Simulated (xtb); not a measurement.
Energy and gradient calculation of CH6F2Si2

CH6F2Si2, SMILES F[SiH](F)C[SiH3], computed with GFN-FF, ALPB solvent ch2cl2 (xtb 6.7.1).

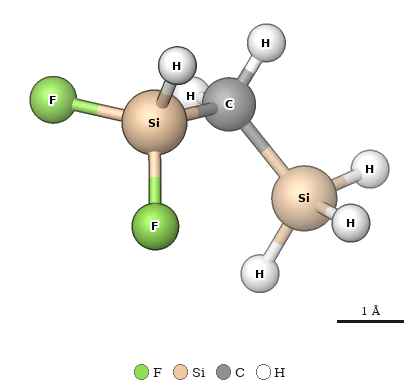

**Figure 1.** The structure (ball-and-stick view, seen at a tilt). Bond lengths as drawn: C–H 1.11 to 1.12 Å, C–Si 1.87 to 1.88 Å, F–Si 1.68 to 1.69 Å and H–Si 1.46 to 1.48 Å.

## The input
```python
from pathlib import Path
import subprocess as sp
from rdkit import Chem
from rdkit.Chem import AllChem

smiles = "F[SiH](F)C[SiH3]"
mol = Chem.AddHs(Chem.MolFromSmiles(smiles))
params = AllChem.ETKDGv3()
params.randomSeed = 476
AllChem.EmbedMolecule(mol, params)
Path("conf.xyz").write_text(Chem.MolToXYZBlock(mol))

cmd = ["xtb", "conf.xyz", "--grad", "-I", "detailed.inp", "--alpb", "ch2cl2", "--json", "--pop", "--gff"]
with open("xtb.out", "w") as log:
    sp.run(cmd, stdout=log, stderr=sp.DEVNULL)
print(open("xtb.out").read())
```

## File detailed.inp
```
$gbsa
   gbsagrid=tight
$end
```

## File conf.xyz
```
11

F      1.381102   -1.704579    0.561509
Si     1.555880   -0.217873   -0.195876
F      2.634546    0.713854    0.721040
C     -0.046547    0.758064   -0.205915
Si    -1.511571   -0.306075    0.255000
H      2.068652   -0.437916   -1.568434
H     -0.013599    1.604981    0.524980
H     -0.207128    1.234063   -1.199739
H     -1.550675   -0.603071    1.689870
H     -1.591461   -1.533364   -0.532144
H     -2.719199    0.491915   -0.050292
```

Run on 1 thread of Intel Xeon (Granite Rapids), 64 GiB of memory available, shared host.

Launch command:
```bash
python calc.py
```

## The program's output
```
* xtb version 6.7.1
   ID    Z sym.   atoms
    1    9 F      1, 3
    2   14 Si     2, 5
    3    6 C      4
    4    1 H      6-11

           -------------------------------------------------
          |                Calculation Setup                |
           -------------------------------------------------

          program call               : xtb conf.xyz --grad -I detailed.inp --alpb ch2cl2 --json --pop --gff
          coordinate file            : conf.xyz
          omp threads                :                     1

          ==================== Thresholds ====================
          CN  :   150.00000
          rep :   500.00000
          disp:  2500.00000
          HB1 :   250.00000
          HB2 :   450.00000

          Pauling EN used:
          Z : 1  EN :  2.20
          Z : 6  EN :  2.55
          Z : 9  EN :  3.98
          Z :14  EN :  1.90
          electric field strengths (au): 0.000

           -------------------------------------------------
          |           Force Field Initialization            |
           -------------------------------------------------

          distances ...
          ----------------------------------------
          generating topology and atomic info file ...
          pair mat ...
          computing topology distances matrix with Floyd-Warshall algo ...
          making topology EEQ charges ...
          #fragments for EEQ constrain: 1
          ----------------------------------------
          generating topology and atomic info file ...
          pair mat ...
          computing topology distances matrix with Floyd-Warshall algo ...
          making topology EEQ charges ...
          #fragments for EEQ constrain: 1
          rings ...
          # BATM   54
          # H in HB   6

  atom   neighbors  erfCN metchar sp-hybrid imet pi  qest     coordinates
    1  F       1    0.98   0.00         0    0    0  -0.330    2.609905   -3.221187    1.061098
    2  Si      4    3.53   0.06         3    0    0   0.420    2.940187   -0.411720   -0.370152
    3  F       1    0.97   0.00         0    0    0  -0.330    4.978570    1.348989    1.362568
    4  C       4    3.47   0.00         3    0    0  -0.088   -0.087961    1.432533   -0.389123
    5  Si      4    3.52   0.07         3    0    0   0.072   -2.856455   -0.578398    0.481880
    6  H       1    0.95   0.01         0    0    0   0.012    3.909186   -0.827541   -2.963911
    7  H       1    0.97   0.01         0    0    0   0.067   -0.025698    3.032975    0.992068
    8  H       1    0.97   0.01         0    0    0   0.067   -0.391415    2.332041   -2.267178
    9  H       1    0.96   0.01         0    0    0   0.036   -2.930351   -1.139639    3.193391
   10  H       1    0.96   0.01         0    0    0   0.036   -3.007425   -2.897638   -1.005606
   11  H       1    0.95   0.01         0    0    0   0.036   -5.138541    0.929585   -0.095038

          #atoms :   11
          #bonds :   10
          #angl  :   18
          #tors  :   18
          #nmol  :   1
          #optfrag :   1
           -------------------------------------------------
          |                   G F N - F F                   |
          |          A general generic force-field          |
          |                  Version 1.0.3                  |
           -------------------------------------------------
      * Solvation model:               ALPB
        Solvent                        ch2cl2
        Parameter file                 internal GFN-FF/ALPB
        Dielectric constant                8.9300E+00
        Reference state                gsolv [1 M gas/solution]
        Free energy shift                  3.5387E-03 Eh       2.2205E+00 kcal/mol
        Temperature                        2.9815E+02 K
        Density                            1.3300E+00 kg/L
        Solvent mass                       8.4930E+01 g/mol
        Interaction kernel             P16
        Born radius scaling (c1)           1.6950E+00
        Born radii integrator          GBOBC
        Born offset                        0.0000E+00 a0       0.0000E+00 AA
        H-bond correction              false
        Ion screening                  false
        Surface tension                    1.0000E-05 Eh       1.5569E+01 dyn/cm
        Grid points                               974 per atom
          Number of HB bonds (bound hydrogen)     72
          Number of HB bonds (unbound hydrogen)   36
          Number of XB bonds                      0

 E+G (total)                   0 d,  0 h,  0 min,  0.000 sec
 distance/D3 list               ...        0 min,  0.000 sec (  0.246%)
 non bonded repulsion           ...        0 min,  0.000 sec (  3.269%)
 dCN                            ...        0 min,  0.000 sec (  1.287%)
 EEQ energy and q               ...        0 min,  0.000 sec (  2.907%)
 D3                             ...        0 min,  0.000 sec (  3.329%)
 EEQ gradient                   ...        0 min,  0.000 sec (  5.650%)
 bonds                          ...        0 min,  0.000 sec (  2.969%)
 bend and torsion               ...        0 min,  0.000 sec (  4.498%)
 bonded ATM                     ...        0 min,  0.000 sec (  1.906%)
 HB/XB (incl list setup)        ...        0 min,  0.000 sec (  5.223%)
 GBSA                           ...        0 min,  0.000 sec ( 72.082%)

         :::::::::::::::::::::::::::::::::::::::::::::::::::::
         ::                     SUMMARY                     ::
         :::::::::::::::::::::::::::::::::::::::::::::::::::::
         :: total energy              -1.167583694730 Eh    ::
         :: total w/o Gsolv           -1.158189309787 Eh    ::
         :: total w/o Gsasa/hb        -1.165441287104 Eh    ::
         :: gradient norm              0.084713739562 Eh/a0 ::
         ::.................................................::
         :: bond energy               -1.165714563984 Eh    ::
         :: angle energy               0.028836995870 Eh    ::
         :: torsion energy             0.000320650326 Eh    ::
         :: repulsion energy           0.043026702422 Eh    ::
         :: electrostat energy        -0.059400107481 Eh    ::
         :: dispersion energy         -0.005135560196 Eh    ::
         :: HB energy                 -0.000001656674 Eh    ::
         :: XB energy                  0.000000000000 Eh    ::
         :: bonded atm energy         -0.000121770068 Eh    ::
         :: external energy            0.000000000000 Eh    ::
         :: -> Gsolv                  -0.009394384943 Eh    ::
         ::    -> Gborn               -0.007251977317 Eh    ::
         ::    -> Gsasa               -0.005681060748 Eh    ::
         ::    -> Ghb                  0.000000000000 Eh    ::
         ::    -> Gshift               0.003538653122 Eh    ::
         :: add. restraining           0.000000000000 Eh    ::
         :: total charge               0.000000000000 e     ::
         :::::::::::::::::::::::::::::::::::::::::::::::::::::

           -------------------------------------------------
          |                Property Printout                |
           -------------------------------------------------

molecular dipole:
                 x           y           z       tot (Debye)
 q only:       -2.112       0.538      -0.943       6.035

           -------------------------------------------------
          | TOTAL ENERGY               -1.167583694730 Eh   |
          | GRADIENT NORM               0.084713739562 Eh/α |
           -------------------------------------------------
########################################################################
[WARNING] Runtime exception occurred
-1- gfnff_setup: Could not read topology file.
########################################################################

------------------------------------------------------------------------
------------------------------------------------------------------------
 total:
 *  cpu-time:     0 d,  0 h,  0 min,  0.002 sec
 * ratio c/w:     1.000 speedup
 SCF:
 *  cpu-time:     0 d,  0 h,  0 min,  0.001 sec
 * ratio c/w:     0.999 speedup
```

## Results in brief

| quantity | value |
| --- | --- |
| outcome | converged |
| total energy | −1.167584 hartree |
| dispersion energy | −0.005136 hartree |
| solvation energy | −0.009394 hartree |
| largest force | 2.633 eV/Å |
| dipole moment | 6.04 D |
| peak memory | 0.08 GiB |

## Notes

Settings chosen away from the usual ones: method = gfn-ff; task = gradient; x = {"surface_grid": "tight"}; partner = base; sm = ALPB; solvent = ch2cl2.
